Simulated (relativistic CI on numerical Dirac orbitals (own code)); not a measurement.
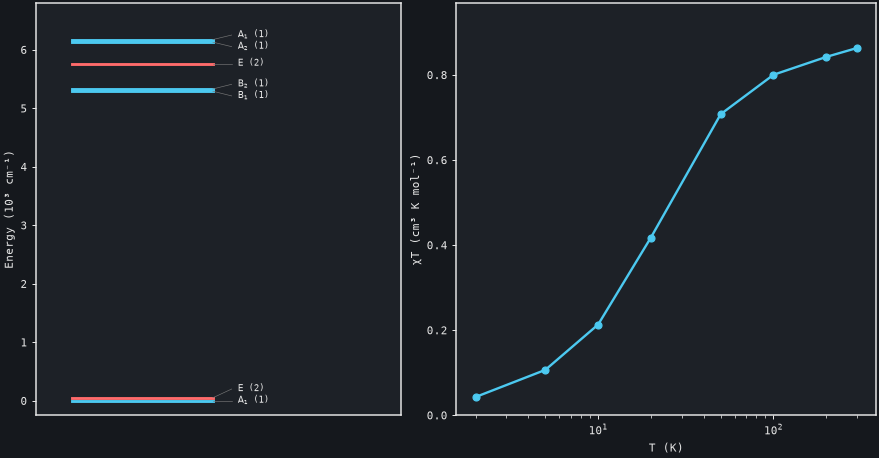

Fe⁶⁺ (3d²) in a field of D4h symmetry with 10Dq = 33,250, Ds = 2,180, Dt = 80 cm⁻¹. Labels give the double-group representation and, in brackets, the degeneracy; the lowest 7 of 35 levels are drawn. Computed by relativistic configuration interaction, KLI exchange-only orbitals, Breit term, model QED, valence Slater integrals scaled by 0.8 (radial Dirac CI code). One open-shell configuration in a parametric field without covalency; powder susceptibility by Van Vleck's formula.

Q: What does the figure show?

A: The free ion's lowest level is ³F₂. The ground level is A₁, a singlet, with total spin S = 1.00 (from expectation values). The next level lies at 49 cm⁻¹ (E). The field lowers the ground state by 26,300 cm⁻¹ against the free ion. χT is 0.0425 cm³ K mol⁻¹ at 2 K, 0.707 at 50 K and 0.863 at 300 K, an effective moment of 2.63 μB at room temperature.
